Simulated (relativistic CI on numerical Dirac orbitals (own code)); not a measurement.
Ir⁵⁺: relativistic CI calculation

System: Ir⁵⁺.
Method: Dirac-Coulomb-Breit CI, KLI orbitals optimised for each configuration, model QED (radiative potential, 1s self-energy scaled to tabulated hydrogen-like ionisation energies), Kramers-Heisenberg scattering through one core-hole configuration in a parametric crystal field (relativistic CI on numerical Dirac orbitals, in-house).

**Summary**

```
quantity                      value
 outcome                  converged
hardware  1 CPU thread, shared host
CPU time                      2.4 s
```

**Notes**

To bear in mind: free-ion energies: absolute edge positions are off by a few eV from solids; atomic spin-orbit and Slater integrals without covalency.

**The input**
```
atom Ir  Z=77  charge=5  electrons=72
nucleus A=193  rms_radius_fm=5.4032
hamiltonian dirac-coulomb  breit=on  qed=on  c_scale=1
orbitals kli  potential=per-configuration
slater_scale 1
correlation none
mixing on
configurations
  [Xe] 4f14 5d4
  [Kr] 4d10 4f14 5s2 5p5 5d5
end
rixs O2,3 T=300 core_hole_width=1
crystal_field D4h 10Dq=36550 Ds=430 Dt=170
```

The run was one of a batch that the task file lists, launched with:
```bash
python <driver script> task.json out
```

The program writes its results to a structured record and prints no log; tables and figures of this report are taken from that record.

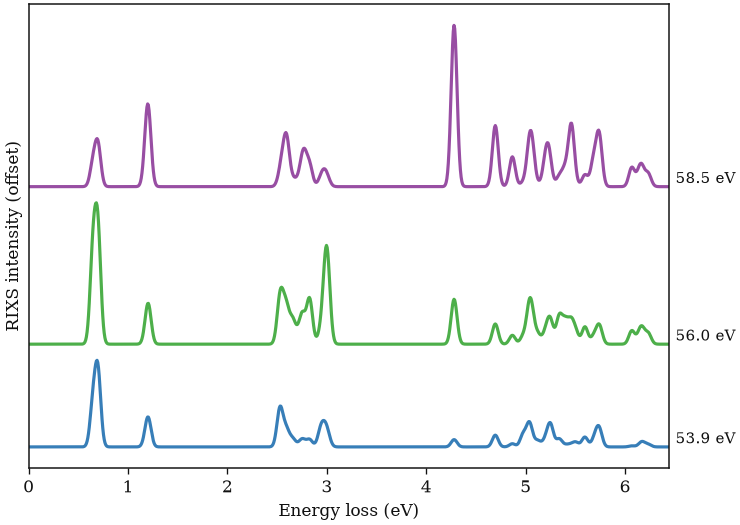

Figure 1. Resonant inelastic X-ray scattering at the O₂,₃ edge of Ir⁵⁺ (iridium, Z = 77), [Xe] 4f¹⁴ 5d⁴, in a field of D4h symmetry with 10Dq = 36,550, Ds = 430, Dt = 170 cm⁻¹, for three incident energies; the elastic line is left out and the lowest final levels are broadened by a Gaussian of 0.07 eV. Computed by the Kramers–Heisenberg formula on Dirac–Coulomb–Breit multiplets, Slater integrals scaled by 1, 300 K, core-hole width 1 eV, all polarisations summed. At 53.9 eV the curve peaks at 0.69, 1.2, 2.5, 2.8, 3.0, 4.7, 5.0, 5.2, 5.6 and 5.7 eV; among the strongest single levels are 0.696 eV (E, S = 1.1, 45 %), 0.647 eV (A₂, S = 1.2, 26 %) and 2.53 eV (E, S = 1.5, 21 %). At 56.0 eV the curve peaks at 0.68, 1.2, 2.5, 2.8, 3.0, 4.3, 5.0, 5.2, 5.3 and 5.7 eV; among the strongest single levels are 0.696 eV (E, S = 1.1, 67 %), 0.647 eV (A₂, S = 1.2, 55 %) and 3.01 eV (A₁, S = 1.7, 33 %). At 58.5 eV the curve peaks at 0.69, 1.2, 2.6, 2.8, 4.3, 4.7, 5.1, 5.2, 5.5 and 5.7 eV; among the strongest single levels are 4.28 eV (A₁, S = 0.7, 100 %), 4.69 eV (E, S = 1.0, 38 %) and 5.46 eV (E, S = 1.1, 37 %). Percentages refer to the strongest inelastic level of all.
